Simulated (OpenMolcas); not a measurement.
Run report: Ag³⁺ complex, multiconfigurational calculation

System: Ag³⁺ with 6 ligands (O; octahedron, 2.07 Å), neutralised by 6 outer point charges of +1.5 e, whose field is part of the energies.
Method: state-averaged SS-CASPT2, IPEA shift 0.25, imaginary shift 0.1 hartree, closed shells 4s 4p of the metal and the valence shells of the ligands correlated, active space 8 electrons in the shell 4d, basis ANO-RCC-VTZP on the metal and ANO-RCC-VDZP on the ligands, DKH2 scalar Hamiltonian, spin-orbit coupling by RASSI with atomic mean-field integrals (OpenMolcas).

## Input
```
&GATEWAY
Coord
7

Ag 0.0 0.0 0.0
O 2.070000 0.000000 0.000000
O 0.000000 2.070000 0.000000
O -2.070000 0.000000 0.000000
O 0.000000 -2.070000 0.000000
O 0.000000 0.000000 2.070000
O 0.000000 0.000000 -2.070000
Basis=Ag.ANO-RCC-VTZP,O.ANO-RCC-VDZP
Group=XYZ
NoMove
AngMom=0.0 0.0 0.0
AMFI
RICD
XField
3 Angstrom 0
5.270000 0.000000 0.000000 1.500000
0.000000 5.270000 0.000000 1.500000
0.000000 0.000000 5.270000 1.500000
&SEWARD
&RASSCF
FileOrb=start.orb
Symmetry=1
Spin=3
nActEl=8 0 0
Inactive=24 24
Ras2=5 0
CIRoot=10 10 1
SDav=10
CIMx=300
Iter=150 100
PrWF=0.3
OrbListing=Nothing
MaxOrb=0
LevShft=1.0
>>> COPY $Project.JobIph JOB001
&RASSCF
FileOrb=start.orb
Symmetry=1
Spin=1
nActEl=8 0 0
Inactive=24 24
Ras2=5 0
CIRoot=15 15 1
SDav=15
CIMx=300
Iter=150 100
PrWF=0.3
OrbListing=Nothing
MaxOrb=0
LevShft=1.0
>>> COPY $Project.JobIph JOB002
&RASSI
NrOfJobIphs=2 10 15
1 2 3 4 5 6 7 8 9 10
1 2 3 4 5 6 7 8 9 10 11 12 13 14 15
IphNames
JOB001
JOB002
EJob
SpinOrbit
DIPRint=1.0
SOCoupling=1000.0
Subsets=2
Property=9
'ANGMOM' 1 'ANGMOM' 2 'ANGMOM' 3 'MLTPL  1' 1 'MLTPL  1' 2 'MLTPL  1' 3
'AMFI' 1 'AMFI' 2 'AMFI' 3
SOProperty=3
'ANGMOM' 1 'ANGMOM' 2 'ANGMOM' 3
>>> COPY JOB001 $Project.JobIph
&CASPT2
Multistate=10 1 2 3 4 5 6 7 8 9 10
NoMult
Frozen=11 9
IPEA=0.25
Imaginary=0.1
MaxIter=60
WThr=0.0 0.3 0.05
PrWF=0.5
NoMix
>>> COPY JOB002 $Project.JobIph
&CASPT2
Multistate=15 1 2 3 4 5 6 7 8 9 10 11 12 13 14 15
NoMult
Frozen=11 9
IPEA=0.25
Imaginary=0.1
MaxIter=60
WThr=0.0 0.3 0.05
PrWF=0.5
NoMix
```

The file start.orb holds starting orbitals from an earlier step. A driver script formed the levels outside the program, from RASSI's spin-orbit matrix and the CASPT2 energies (for multi-state variants, the effective Hamiltonian), averaged over the components of each term or state. The log and the time are those of the CASPT2 step.

Command:
```bash
OMP_NUM_THREADS=1 MOLCAS_MEM=2457 MOLCAS_PROJECT=a pymolcas a.inp > a.log  # once for each step of the input, in one work folder
```

## Output (extracts)
```
--- CASPT2 ---
Orbital specifications:
      -----------------------

      Symmetry species                           1   2
                                                ag  au
      Frozen orbitals                           11   9
      Inactive orbitals                         13  15
      Active orbitals                            5   0
      Secondary orbitals                        49  50
      Deleted orbitals                           0   0
      Number of basis functions                 78  74
Type of calculation                        SS-CASPT2
      Fock operator                              state-specific
      IPEA shift                                 0.25
      Real shift                                 0.00
      Imaginary shift                            0.10
      The input orbitals will be transformed to quasi-canonical
Reference energy:       -5763.3646509635
      E2 (Non-variational):      -2.0234349543
      Shift correction:          -0.0031793997
      E2 (Variational):          -2.0266143539
      Total energy:           -5765.3912653175
      Residual norm:              0.0000004268
      Reference weight:           0.60428
      Contributions to the CASPT2 correlation energy
      Active & Virtual Only:         -0.1423491232
      One Inactive Excited:          -0.3981216121
      Two Inactive Excited:          -1.4829642189
Reference energy:       -5763.2901129418
      E2 (Non-variational):      -2.0071826536
      Shift correction:          -0.0036459448
      E2 (Variational):          -2.0108285984
      Total energy:           -5765.3009415402
      Residual norm:              0.0000007886
      Reference weight:           0.60017
      Contributions to the CASPT2 correlation energy
      Active & Virtual Only:         -0.1350944291
      One Inactive Excited:          -0.4014763972
      Two Inactive Excited:          -1.4706118273
::    CASPT2 Root  1     Total energy:  -5765.39126532
::    CASPT2 Root  2     Total energy:  -5765.30094154
::    CASPT2 Root  3     Total energy:  -5765.30094311
::    CASPT2 Root  4     Total energy:  -5765.30023098
::    CASPT2 Root  5     Total energy:  -5765.28276827
::    CASPT2 Root  6     Total energy:  -5765.28277802
::    CASPT2 Root  7     Total energy:  -5765.28242712
::    CASPT2 Root  8     Total energy:  -5765.19793565
::    CASPT2 Root  9     Total energy:  -5765.19824266
::    CASPT2 Root 10     Total energy:  -5765.19823998
--- CASPT2 ---
Orbital specifications:
      -----------------------

      Symmetry species                           1   2
                                                ag  au
      Frozen orbitals                           11   9
      Inactive orbitals                         13  15
      Active orbitals                            5   0
      Secondary orbitals                        49  50
      Deleted orbitals                           0   0
      Number of basis functions                 78  74
Type of calculation                        SS-CASPT2
      Fock operator                              state-specific
      IPEA shift                                 0.25
      Real shift                                 0.00
      Imaginary shift                            0.10
      The input orbitals will be transformed to quasi-canonical
Reference energy:       -5763.3177382545
      E2 (Non-variational):      -2.0592493831
      Shift correction:          -0.0037715929
      E2 (Variational):          -2.0630209760
      Total energy:           -5765.3807592305
      Residual norm:              0.0000003257
      Reference weight:           0.59142
      Contributions to the CASPT2 correlation energy
      Active & Virtual Only:         -0.1309969159
      One Inactive Excited:          -0.4391067076
      Two Inactive Excited:          -1.4891457596
Reference energy:       -5763.3177382534
      E2 (Non-variational):      -2.0592523151
      Shift correction:          -0.0037722225
      E2 (Variational):          -2.0630245376
      Total energy:           -5765.3807627910
      Residual norm:              0.0000003263
      Reference weight:           0.59142
      Contributions to the CASPT2 correlation energy
      Active & Virtual Only:         -0.1309979609
      One Inactive Excited:          -0.4391086509
      Two Inactive Excited:          -1.4891457032
::    CASPT2 Root  1     Total energy:  -5765.38075923
::    CASPT2 Root  2     Total energy:  -5765.38076279
::    CASPT2 Root  3     Total energy:  -5765.35922901
::    CASPT2 Root  4     Total energy:  -5765.28992322
::    CASPT2 Root  5     Total energy:  -5765.29020392
::    CASPT2 Root  6     Total energy:  -5765.29003122
::    CASPT2 Root  7     Total energy:  -5765.28409753
::    CASPT2 Root  8     Total energy:  -5765.28457491
::    CASPT2 Root  9     Total energy:  -5765.28407847
::    CASPT2 Root 10     Total energy:  -5765.19239684
::    CASPT2 Root 11     Total energy:  -5765.19173538
::    CASPT2 Root 12     Total energy:  -5765.19209110
::    CASPT2 Root 13     Total energy:  -5765.19793870
::    CASPT2 Root 14     Total energy:  -5765.19839919
::    CASPT2 Root 15     Total energy:  -5765.15603466
```

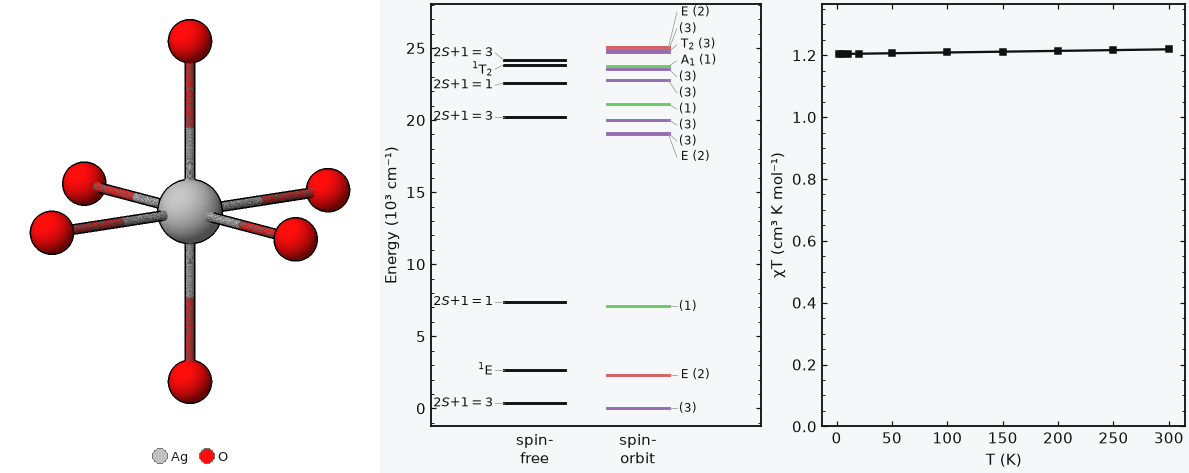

Ag³⁺ (4d⁸) with 6 ligands, O²⁻, at 2.07 Å (arrangement: octahedron, Oh), neutralised by outer point charges of +1.5 e, and its levels and susceptibility. Labels give the representation in O, Td, D4 or D3 as the site allows (double group for half-integer spin) where it could be assigned and, in brackets, the degeneracy; spin-free states, where drawn, share the zero of the spin-orbit levels. Powder susceptibility by Van Vleck's formula. The ground level is 3-fold degenerate, 100 % from states of spin multiplicity 3. The next level lies at 2,290 cm⁻¹ (E). χT is 1.20 cm³ K mol⁻¹ at 2 K and 1.22 at 300 K, an effective moment of 3.12 μB.

## Summary

- outcome: converged
- energy of the lowest spin-free term: −5765.39127 hartree
- energy of the lowest spin-orbit level: −5765.39287 hartree
- CASPT2 correlation energy: −2.0266 hartree
- largest spread among components of a term: 156.3 cm⁻¹
- lowest reference weight: 0.557
- hardware: 1 thread of Arm Neoverse N1, 24 GiB of memory available, shared host
- wall time: 3.8 min
- peak memory: 0.4 GiB

## Notes

The components of ³ (unassigned), which symmetry makes degenerate, are split by 156 cm⁻¹ in CASPT2, and those of 6 more by over 50 cm⁻¹. This is an artefact; the levels of such states rest on averages and are uncertain by about as much. Caveats: bare point charges leave oxide and sulfide ligands too diffuse, field too small; distances are set from ionic radii, not optimised.
